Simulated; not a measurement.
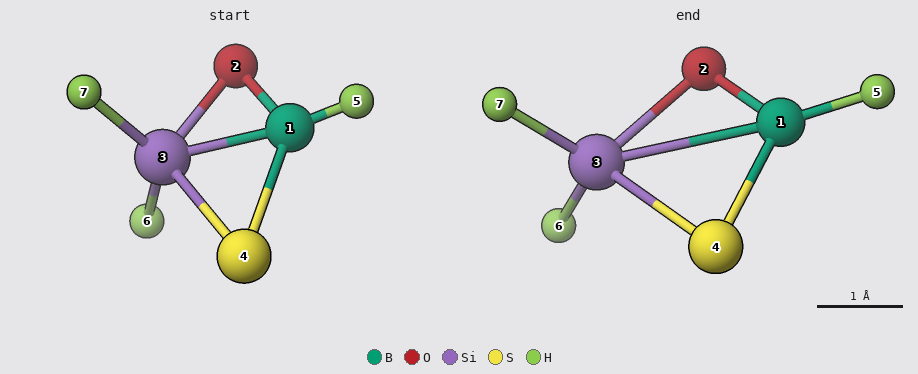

The structure of BSiH3SO before (left) and after (right) a relaxation, at one scale.

A ball-and-stick model, seen from a free direction.

It is one of the separated reactants of a reaction.

Level of theory: RKS PBE-D4/def2-SVP. Set-up: force threshold 0.03 eV/Å; at most 250 steps.

Question: What changed between the two?

Answer: H5 moves most after the best rigid fit: 0.77 Å. By element the largest moves are H 0.77 Å, B 0.39 Å, Si 0.31 Å, S 0.19 Å, O 0.13 Å. Among the contacts that change: B1–Si3 1.578 → 2.279 Å, B1–H5 0.852 → 1.212 Å, O2–Si3 1.474 → 1.727 Å, Si3–S4 1.971 → 2.158 Å. Bond angles that change, for instance: O2–Si3–S4 111.4° → 86.8°, B1–O2–Si3 70.1° → 93.7°, B1–S4–Si3 48.3° → 68.6°. After 7 geometry steps the energy has fallen by 9.031 eV. Largest force component: 17 eV/Å at the start, 0.015 eV/Å at the end.

The run behind this (7 atoms in its input) took 13 s (wall time) on 2 threads of Arm Neoverse V1. The command was `dft run in.yaml --threads 2 --pin off --events-out ev --progress --plain --max-ram 4352MiB`. The host was shared, so the time is rough. The program was a development build.
